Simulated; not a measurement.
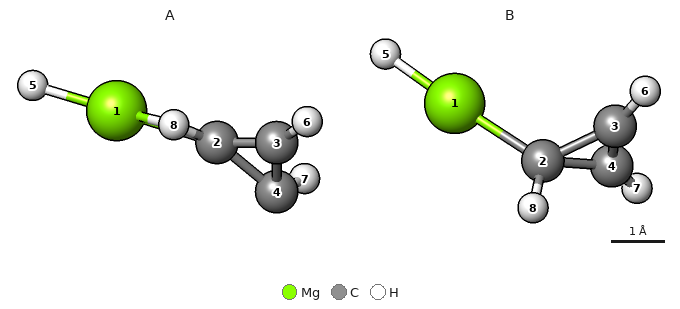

Two geometries of C$_{3}$H$_{4}$Mg, drawn at one scale. One is the start of a relaxation, the other its converged end. The picture is a ball-and-stick view, seen from a free direction.

Method: RKS PBE-D4/def2-SVP. (force threshold 0.03 eV/Å; at most 250 steps)

Which of the two is the end point?

Answer. Structure B is the relaxed one. After 13 geometry steps the energy has fallen by 99.3 kcal/mol. The largest force component goes from 4.5 to 0.0098 eV/Å. The atom that moves furthest after the best rigid fit is H8 (1.67 Å). By element the largest moves are H 1.67 Å, C 0.53 Å, Mg 0.14 Å. Some distances before and after: Mg1–H8 1.451 → 2.814 Å, C2–C3 1.304 → 1.547 Å, C3–C4 1.467 → 1.304 Å, Mg1–C2 2.038 → 2.116 Å. Bonds break: Mg1–H8 (1.45 → 2.81 Å). Among the angles between lasting bonds that change: Mg1–C2–H8 42.8° → 117.6°, C4–C2–H8 159.0° → 113.4°, Mg1–C2–C3 154.5° → 122.5°. The run took 19 s on 2 threads of Arm Neoverse V2 (shared host).
